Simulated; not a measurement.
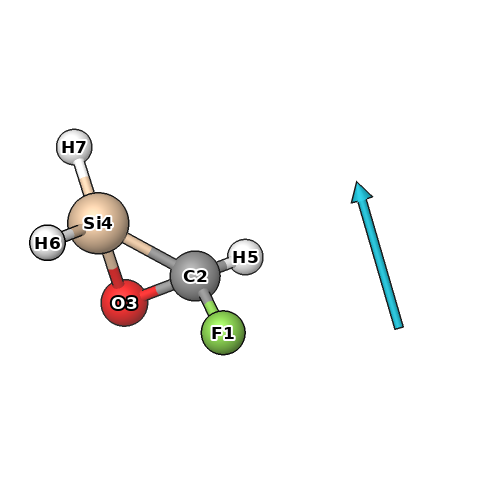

The arrow beside the molecule shows the direction of the dipole moment, from the negative to the positive end (its length means nothing). The geometry was computed by an optimisation with PBE0-D4/def2-TZVP. Method: RKS r2SCAN-D4/def2-TZVPP.

**Estimate the dipole moment.**

2.39 D; it points from the side of F1 to the side of H7 (the outermost atoms at the two ends).

The r2SCAN-D4/def2-TZVPP single point behind this (7 atoms in its input) needed 4 s of wall time on 2 threads of Arm Neoverse V1. The host was shared, so the time is rough. The program was a development build.
